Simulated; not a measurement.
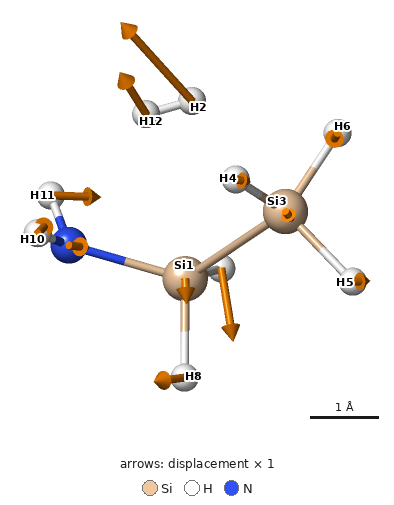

This is a relaxation of Si$_{2}$NH$_{9}$. The starting structure is drawn; orange arrows show the displacements, at their true length. The two geometries are superimposed by the best rigid fit.

The picture is a ball-and-stick view, seen at a tilt.

The run was meant to prepare an end point of a later path (reaction) calculation, from a guessed geometry; whether the relaxed structure still is that end point isn't judged here.

Level of theory: RKS PBE/cc-pVDZ. (no spin polarisation; force threshold 0.03 eV/Å; at most 50 steps)

### What happened in the run?

The largest move after the best rigid fit is that of an H atom, 1.86 Å. By element the largest moves are H 1.86 Å, N 0.54 Å, Si 0.40 Å. Some distances before and after: H–H 0.724 → 0.770 Å, N–Si 1.803 → 1.779 Å, Si–Si 2.382 → 2.376 Å. Bond angles that change, for instance: Si–Si–H 105.0° → 108.2°, Si–N–H 118.2° → 115.1°, Si–Si–H 113.7° → 111.2°. Among other motions, groups turn about Si–Si by about 30°, N–Si by about 25°. Over 24 accepted moves (25 points after the start) the energy falls by 32.7 kJ/mol. The largest force component goes from 1.5 to 0.014 eV/Å. The line search rejected the trial step at point 15 of the run, counted from 0. The forces were under the threshold at step 11 (counted from 0), but the run went on from there. Cost: 49 s on 2 threads of Intel(R) Xeon(R) Platinum 8175M CPU @ 2.50GHz (Skylake/Cascade Lake) (shared host), peak memory 0.15 GiB.
